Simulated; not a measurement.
# SiTe2 monolayer (2H) under uniaxial strain along the armchair direction, normal to a, with the width clamped, part 2 of 3

Aim: how do the optical modes of SiTe2 monolayer (2H) shift and split under this strain?

DFT PBE, scalar-relativistic, plane waves, PAW; PAW set soft_1.

So far: Starting point; Relaxation.

## (3) Tight relaxation

Phonons need small forces and stress, so the relaxation is finished with tight tolerances on 15×15×1 k points.

Contents of input.yaml:

```yaml
crystal:
  lattice:
    - [3.5834432558, 0.0, 0.0]
    - [-1.7917216279, 3.1033528925, 0.0]
    - [0.0, 0.0, 31.0]
  atoms:
    - { symbol: Si, position: [0.3333333333, 0.6666666667, 0.3225806452] }
    - { symbol: Te, position: [0.6666666667, 0.3333333333, 0.3838028986] }
    - { symbol: Te, position: [0.6666666667, 0.3333333333, 0.2613583917] }
  periodic: [true, true, false]
kpoints:
  mp_grid: { grid: [15, 15, 1] }
hamiltonian:
  xc: pbe
  pseudopotentials: { kind: paw, paw: { folder: soft_1 } }
scf:
  occupations: { method: methfessel_paxton, width: 0.2 }
output:
  forces: true
  stress: true
  eigenvalues: true
relax:
  adjacent_minimum: "off"
  f_tol: 0.001
  max_steps: 60
  cell: { stress_2d_tol: 0.002 }
```

Launch:

```sh
$ dft run input.yaml --threads 4 --pin off --max-ram 16384MiB --backend cpu --events-out ev --progress --plain --runs-dir out
```

Numbers of over 12 decimals in the logs are rounded to 6 here.

The program printed:

```text
[...]
Crystal: 3 atoms, lattice volume = 344.741 Å³
Basis set: ecut = 420 eV, 6625 PW (Γ), exchange–correlation on 48×48×432 points (8 copies of the dense FFT grid, shifted against one another)
Bands: 22, of which v1, the nominal top of the filled ones, is band 18 counted from 1 (17 counted from 0)
Symmetry: 12 space group operations
[...]
° read free of the cell's end (the report's vacuum.weakly_bound_levels)
--- Relaxed structure (5 steps of the walk, 5 accepted, 1 SCFs on fresh bases) ---
[...]
cell:  # Å, volume = 343.7028 Å³
    - [3.578041, 0, 0]
    - [-1.789021, 3.098675, 0]
    - [0, 0, 31.0]
  atoms:
    - { symbol: Si, position: [0.333333, 0.666667, 0.322581] }
    - { symbol: Te, position: [0.666667, 0.333333, 0.383986] }
    - { symbol: Te, position: [0.666667, 0.333333, 0.261175] }
[key lines of the parts left out:]
SCF converged after 8 iterations
Free energy (F): -14595.034107 eV
Fermi energy:    -4.843228 eV
P = ½ c Tr σ = 0.0002 N/m
```

The job ended after 28 s (4 threads of Arm Neoverse V2, shared host; peak memory 0.68 GiB; 1.8 min of CPU time).

The steps of the relaxation:

```
step  energy less that of the first step (eV)  largest force component (eV/Å)  volume (Å³)
   1                                   0.0000                          0.0212       344.74
   2                                  -0.0002                          0.0167       343.72
   3                                  -0.0002                          0.0021       343.79
   4                                  -0.0002                          0.0005       343.68
   5                                  -0.0002                          0.0000       343.70
  6*                                  -0.0002                          0.0000       343.70
```

Relaxation steps marked * repeat the geometry before them on a plane-wave basis chosen anew for their cell, so energy and pressure can jump there.

Forces are held to the 12 operations that the run works with; a distortion that breaks them can't arise in this run.

```
cell as run  before  after  change
      a (Å)   3.583  3.578  -0.2 %
      b (Å)   3.583  3.578  -0.2 %
```

Final coordinates:

```cif
data_structure
_symmetry_space_group_name_H-M 'P 1'
_symmetry_Int_Tables_number 1
_cell_length_a 3.5780
_cell_length_b 3.5780
_cell_length_c 31.0000
_cell_angle_alpha 90.000
_cell_angle_beta 90.000
_cell_angle_gamma 120.000
_cell_volume 343.70
loop_
_atom_site_label
_atom_site_type_symbol
_atom_site_fract_x
_atom_site_fract_y
_atom_site_fract_z
_atom_site_occupancy
Si1 Si 0.33333 0.66667 0.32258 1
Te2 Te 0.66667 0.33333 0.38399 1
Te3 Te 0.66667 0.33333 0.26118 1
```

Numbers from this step:

```yaml
area_per_atom: 3.696 Å²
```

The largest force component left is 0.021 meV/Å, within the tolerances set.

## (4) Zone-centre response at rest

The force constants come from the linear response of the density to a displacement.

The modes at rest are the reference of the series.

input.yaml, the sections that differ from step 3:

```yaml
crystal:
  lattice:
    - [3.57804124, 0.0, 0.0]
    - [-1.78902062, 3.0986746096, 0.0]
    - [0.0, 0.0, 31.0]
  atoms:
    - { symbol: Si, position: [0.3333333333, 0.6666666667, 0.3225806452] }
    - { symbol: Te, position: [0.6666666667, 0.3333333333, 0.3839858092] }
    - { symbol: Te, position: [0.6666666667, 0.3333333333, 0.2611754812] }
  periodic: [true, true, false]
output:
  eigenvalues: true
phonons:
  method: dfpt
# kpoints, hamiltonian, scf: as in step 3
# relax: removed
```

The program printed:

```text
Warning: crystal.symmetry: narrowed to the stabiliser of the run's FFT grids — unitary ops 12 → 6. A phonons.method: dfpt run fills in the rows of the dynamical matrix that it does not solve by its symmetry operations, which is exact only for operations that map its FFT grids onto themselves: filled in by any other, the frequencies could depend on the order in which like atoms are typed, or, by more than the grids' own error, on where the crystal sits among the grids' points. Excluded: 6 operations. The run can therefore solve more perturbations, solve them on more k-points, or both, and cost more. [rest of the remark cut]
[...]
Crystal: 3 atoms, lattice volume = 343.703 Å³
Basis set: ecut = 420 eV, 6601 PW (Γ), exchange–correlation on 48×48×432 points (8 copies of the dense FFT grid, shifted against one another)
Bands: 22, of which v1, the nominal top of the filled ones, is band 18 counted from 1 (17 counted from 0)
Symmetry: 12 space group operations
k-points: 64 of 225 (irreducible under 2 space group operations, time reversal used)
[...]
SCF iter   9: F=-14595.034107 eV  HF=-14595.034107 eV  |F-HF|=8.75e-10  |Δ(HF+E_count)|=   2.31e-9  S|Δr|=    0.00e0  Δρ=5.43e-8  dr2=5.68e-12  ethr=1.00e-12  ⟨swp⟩=15.6  Hψ=13961  notcnv=0
SCF 1 converged in 9 iterations: F = -14595.034107 eV  dr2 = 5.68e-12
[...]
DFPT response loops at Γ: preconditioner auto → none (partly filled bands, converged f_vac=0.735); β = 0.50; Broyden in place of MSR1
SCF converged after 9 iterations
[...]
Free energy (F): -14595.034107 eV
[...]
Internal energy: -14595.031854 eV  (E = F + TS)
E sigma→0 (E₀):  -14595.033544 eV
Entropy (-TS):   -0.002253 eV (-0.751 meV/atom)
Fermi energy:    -4.843228 eV
[...]
--- Band table (eV; the first three rows and the last of 64) ---
  k-point 0: bands = [... 14 lower, -4.3059, -4.3059, -3.6383, -3.1487, -3.1487, -1.2932, -1.2932, -0.8375]
  k-point 1: bands = [... 14 lower, -5.0615, -4.4728, -3.6734, -3.3104, -3.2606, -1.4931 (-1.4931°), -1.1419, -0.6999]
  k-point 2: bands = [... 14 lower, -6.2684, -4.8625, -4.7742, -3.5490, -3.1710, -1.9085, -0.8392, -0.4659]
  k-point 63: bands = [... 14 lower, -8.8096, -8.2861, -6.6653, -5.8084, -4.7582, -2.6559, -0.7890, -0.6155]
  ° read free of the cell's end (the report's vacuum.weakly_bound_levels)
--- Phonons (Γ-DFPT): 6 representative perturbations + reference, on 64 of 225 k-points (Σ response iterations 22) ---
  ASR residual: 3.574e-5 → 0.000e0 eV/Å²; symmetrization residual: 8.362e-6 eV/Å²
  The last average, over the group as it would stand without the narrowing to the FFT grids, took up to 4.150e-6 eV/Å² of the zone centre's force constants
  ASR residual per site (eV/Å²): 2.38e-5 3.57e-5 2.43e-5
  Γ frequencies (cm⁻¹): 0.00 0.00 0.00 51.91 51.91 110.27 147.20 147.20 154.03
  non-analytic LO–TO correction: not included (Born effective charges unavailable; polar crystals: no LO–TO splitting at Γ)
```

Elapsed: 70 s, on 4 threads; peak memory 1.8 GiB.

This step gave:

```yaml
sum_rule_residual_before_enforcement: 3.57e-5 eV/Å²
point_group: -6m2
highest_optical_mode_at_the_zone_centre_no_lo_to_term: 154.0 cm⁻¹
lowest_optical_zone_centre_mode: 51.91 cm⁻¹
```

Patterns of degenerate modes are one choice out of their space. Modes at Γ, with each element's share of the kinetic energy:

```
mode  frequency (cm⁻¹)  symmetry  Si %  Te %
   1               0.0  acoustic    10    90
   2               0.0  acoustic    10    90
   3               0.0  acoustic    10    90
   4              51.9       E''     0   100
   5              51.9       E''     0   100
   6             110.3       A1'     0   100
   7             147.2        E'    90    10
   8             147.2        E'    90    10
   9             154.0      A2''    90    10
```

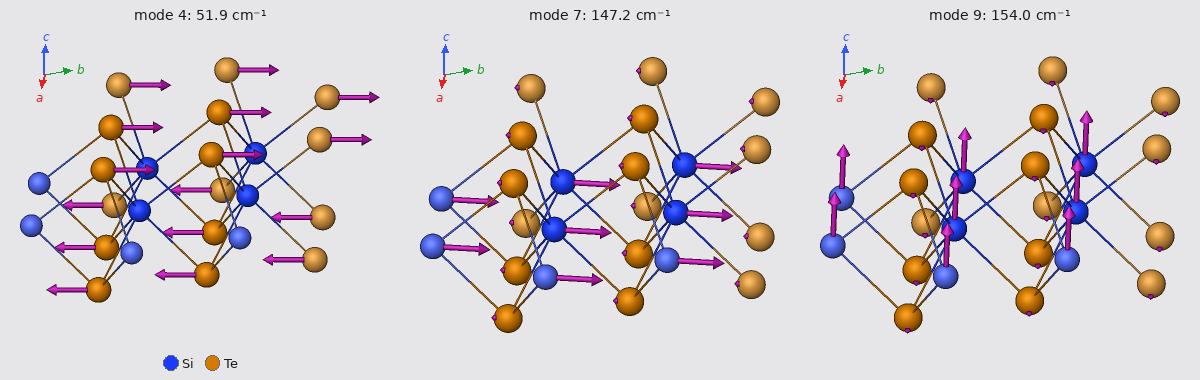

Displacement patterns of modes 4, 7 and 9 at Γ; arrows are exaggerated. 2×2×1 cells are drawn. Some periodic images of atoms are drawn too.

Before it was imposed, the acoustic sum rule was missed by 3.6e-5 eV/Å². Small misses are needed for a sound result but don't prove that mesh and cutoff are converged. The lowest optical mode is real, 51.9 cm⁻¹.

## (5) Relaxation of a member: uniaxial strain of +5 % along the armchair direction, normal to a, with the width clamped

The cell takes a uniaxial strain of +5 % along the armchair direction, normal to a, with the width clamped. The cell is held, and the atoms relax in it.

input.yaml, the sections that differ from step 4:

```yaml
crystal:
  lattice:
    - [3.57804124, 0.0, 0.0]
    - [-1.78902062, 3.2536083401, 0.0]
    - [0.0, 0.0, 31.0]
  atoms:
    - { symbol: Si, position: [0.3382794928, 0.6765589855, 0.3225806452] }
    - { symbol: Te, position: [0.6641935869, 0.3283871738, 0.3834359424] }
    - { symbol: Te, position: [0.6641935869, 0.3283871738, 0.261725348] }
  periodic: [true, true, false]
output:
  forces: true
  stress: true
  eigenvalues: true
relax:
  adjacent_minimum: "off"
  f_tol: 0.001
  max_steps: 60
# kpoints, hamiltonian, scf: as in step 4
# phonons: removed
```

The program printed:

```text
[...]
--- Relaxed structure (6 steps of the walk, 6 accepted, 0 SCFs on fresh bases) ---
  F+E_penalty+E_count = -14595.00159848 eV   max|allowed force component| = 7.955e-5 eV/Å
  cell:  # Å, volume = 360.8879 Å³
    - [3.57804124, 0.0, 0.0]
    - [-1.78902062, 3.2536083401, 0.0]
    - [0.0, 0.0, 31.0]
  atoms:
    - { symbol: Si, position: [0.339062, 0.678124, 0.3225806452] }
    - { symbol: Te, position: [0.663802, 0.327605, 0.383303] }
    - { symbol: Te, position: [0.663802, 0.327605, 0.261858] }
[key lines of the parts left out:]
SCF converged after 2 iterations
Free energy (F): -14595.001598 eV
Fermi energy:    -5.048959 eV
P = ½ c Tr σ = -1.8536 N/m
```

Elapsed: 69 s, on 4 threads; peak memory 0.89 GiB.

Relaxation path:

```
step  energy less that of the first step (eV)  largest force component (eV/Å)
   1                                   0.0000                          0.0266
   2                                  -0.0001                          0.0188
   3                                  -0.0002                          0.0075
   4                                  -0.0002                          0.0055
   5                                  -0.0002                          0.0001
   6                                  -0.0002                          0.0001
```

The run keeps the 4 symmetry operations that it works with, so distortions that break them were not tested.

Final coordinates:

```xyz
3
Lattice="3.5780 0.0000 0.0000 -1.7890 3.2536 0.0000 0.0000 0.0000 31.0000" Properties=species:S:1:pos:R:3
Si    0.0000    2.2063   10.0000
Te    1.7890    1.0659   11.8824
Te    1.7890    1.0659    8.1176
```

Numbers from this step:

```
area per atom : 3.881 Å²
```

The largest force component left is 0.080 meV/Å.

## (6) Zone-centre modes of the member: uniaxial strain of +5 % along the armchair direction, normal to a, with the width clamped

The zone-centre modes follow for uniaxial strain of +5 % along the armchair direction, normal to a, with the width clamped.

input.yaml, the sections that differ from step 5:

```yaml
crystal:
  lattice:
    - [3.57804124, 0.0, 0.0]
    - [-1.78902062, 3.2536083401, 0.0]
    - [0.0, 0.0, 31.0]
  atoms:
    - { symbol: Si, position: [0.3390618962, 0.6781237924, 0.3225806452] }
    - { symbol: Te, position: [0.6638023852, 0.3276047703, 0.3833032386] }
    - { symbol: Te, position: [0.6638023852, 0.3276047703, 0.2618580518] }
  periodic: [true, true, false]
output:
  eigenvalues: true
phonons:
  method: dfpt
# kpoints, hamiltonian, scf: as in step 5
# relax: removed
```

The program printed:

```text
[...]
Crystal: 3 atoms, lattice volume = 360.888 Å³
Basis set: ecut = 420 eV, 7021 PW (Γ), exchange–correlation on 60×60×432 points (8 copies of the dense FFT grid, shifted against one another)
Bands: 22, of which v1, the nominal top of the filled ones, is band 18 counted from 1 (17 counted from 0)
Symmetry: 4 space group operations
k-points: 64 of 225 (irreducible under 2 space group operations, time reversal used)
[...]
SCF iter  10: F=-14595.001598 eV  HF=-14595.001598 eV  |F-HF|=3.71e-10  |Δ(HF+E_count)|=   1.39e-9  S|Δr|=    0.00e0  Δρ=4.79e-8  dr2=7.24e-12  ethr=1.00e-12  ⟨swp⟩=15.1  Hψ=13746  notcnv=0
SCF 1 converged in 10 iterations: F = -14595.001598 eV  dr2 = 7.24e-12
[...]
SCF converged after 10 iterations
[...]
Free energy (F): -14595.001598 eV
[...]
Internal energy: -14595.004937 eV  (E = F + TS)
E sigma→0 (E₀):  -14595.002433 eV
Entropy (-TS):   0.003339 eV (1.113 meV/atom)
Fermi energy:    -5.048952 eV
[...]
--- Band table (eV; the first three rows and the last of 64) ---
  k-point 0: bands = [... 14 lower, -5.0672, -4.4701, -3.9295, -3.8168, -3.3529, -1.7981 (-1.7981°), -1.5960, -1.0216]
  k-point 1: bands = [... 14 lower, -5.7511, -4.6071, -4.2910, -3.5379, -3.4362, -1.9010 (-1.9010°), -1.4592, -0.8249]
  k-point 2: bands = [... 14 lower, -6.8553, -5.2726, -4.9326, -3.6555, -3.3106, -2.1284, -1.1585, -0.5364]
  k-point 63: bands = [... 14 lower, -8.7787, -8.4218, -6.6912, -5.7155, -4.8805, -2.7195, -1.0534, -1.0359]
  ° read free of the cell's end (the report's vacuum.weakly_bound_levels)
[...]
ASR residual: 8.427e-5 → 0.000e0 eV/Å²; symmetrization residual: 7.369e-6 eV/Å²
[...]
ASR residual per site (eV/Å²): 5.40e-5 8.43e-5 8.33e-5
  Γ frequencies (cm⁻¹): 0.00 0.00 0.00 36.55 41.05 109.15 125.60 140.29 152.09
[...]
```

It took 2 min on 4 threads; peak memory 2 GiB; 7.8 min of CPU time.

This step gave:

```yaml
sum_rule_residual_before_enforcement: 8.43e-5 eV/Å²
point_group: mm2
highest_optical_mode_at_the_zone_centre_no_lo_to_term: 152.1 cm⁻¹
lowest_optical_zone_centre_mode: 36.55 cm⁻¹
```

Patterns of degenerate modes are one choice out of their space. Modes at Γ, with each element's share of the kinetic energy:

```
mode  frequency (cm⁻¹)  symmetry  Si %  Te %
   1               0.0  acoustic    10    90
   2               0.0  acoustic    10    90
   3               0.0  acoustic    10    90
   4              36.5        A2     0   100
   5              41.0        B1     0   100
   6             109.2        A1     4    96
   7             125.6        B1    90    10
   8             140.3        B2    90    10
   9             152.1        A1    86    14
```

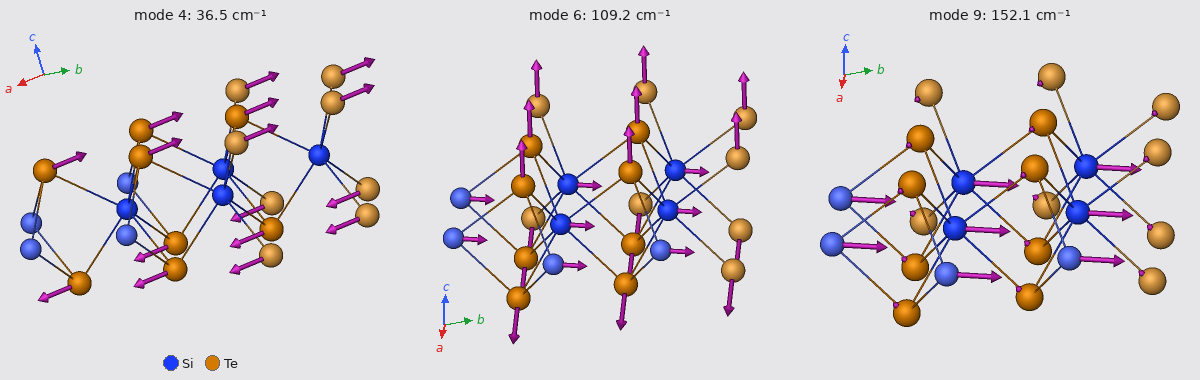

Displacement patterns of modes 4, 6 and 9 at Γ; arrows are exaggerated. 2×2×1 cells are drawn. Some periodic images of atoms are drawn too.

The lowest optical mode is real, 36.5 cm⁻¹, and the highest lies at 152.1 cm⁻¹.

## (7) Relaxation of a member: uniaxial strain of -3 % along the armchair direction, normal to a, with the width clamped

The cell takes a uniaxial strain of -3 % along the armchair direction, normal to a, with the width clamped. The cell is held, and the atoms relax in it.

input.yaml, the sections that differ from step 6:

```yaml
crystal:
  lattice:
    - [3.57804124, 0.0, 0.0]
    - [-1.78902062, 3.0057143713, 0.0]
    - [0.0, 0.0, 31.0]
  atoms:
    - { symbol: Si, position: [0.32977062, 0.6595412401, 0.3225806452] }
    - { symbol: Te, position: [0.6684480233, 0.3368960467, 0.3844943737] }
    - { symbol: Te, position: [0.6684480233, 0.3368960467, 0.2606669167] }
  periodic: [true, true, false]
output:
  forces: true
  stress: true
  eigenvalues: true
relax:
  adjacent_minimum: "off"
  f_tol: 0.001
  max_steps: 60
# kpoints, hamiltonian, scf: as in step 6
# phonons: removed
```

The program printed:

```text
[...]
Crystal: 3 atoms, lattice volume = 333.392 Å³
Basis set: ecut = 420 eV, 6453 PW (Γ), exchange–correlation on 48×48×432 points (8 copies of the dense FFT grid, shifted against one another)
Bands: 22, of which v1, the nominal top of the filled ones, is band 18 counted from 1 (17 counted from 0)
Symmetry: 4 space group operations
[...]
--- Relaxed structure (5 steps of the walk, 5 accepted, 0 SCFs on fresh bases) ---
  F+E_penalty+E_count = -14595.02430199 eV   max|allowed force component| = 7.443e-4 eV/Å
  cell:  # Å, volume = 333.3917 Å³
    - [3.57804124, 0.0, 0.0]
    - [-1.78902062, 3.0057143713, 0.0]
    - [0.0, 0.0, 31.0]
  atoms:
    - { symbol: Si, position: [0.328534, 0.657068, 0.3225806452] }
    - { symbol: Te, position: [0.669066, 0.338133, 0.384668] }
    - { symbol: Te, position: [0.669066, 0.338133, 0.260493] }
[key lines of the parts left out:]
SCF converged after 3 iterations
Free energy (F): -14595.024302 eV
Fermi energy:    -4.672084 eV
P = ½ c Tr σ = 1.1611 N/m
```

Run time: 54 s. Hardware: 4 threads; peak memory 0.84 GiB; 3.5 min of CPU time.

Step by step:

```
step  energy less that of the first step (eV)  largest force component (eV/Å)
   1                                   0.0000                          0.0393
   2                                  -0.0001                          0.0401
   3                                  -0.0003                          0.0125
   4                                  -0.0004                          0.0007
   5                                  -0.0004                          0.0007
```

Forces are held to the 4 operations that the run works with; a distortion that breaks them can't arise in this run.

The relaxed structure:

```
Si Te
1.0
     3.57804    0.00000    0.00000
    -1.78902    3.00571    0.00000
     0.00000    0.00000   31.00000
Si Te
1 2
Direct
  0.32853 0.65707 0.32258
  0.66907 0.33813 0.38467
  0.66907 0.33813 0.26049
```

Numbers from this step:

```
area per atom : 3.585 Å²
```

The largest force component left is 0.74 meV/Å.

[end of part 2 of 3]

[Logs are printed without paths, hosts, clocks, repeated set-up lines and the standing remarks that a program may print on its own settings, such as how far it seeks lower states.]

[Hosts, paths, dates, database ids (printed as entryN), source tags and the programs' standing remarks are cut or masked in the printed files.]
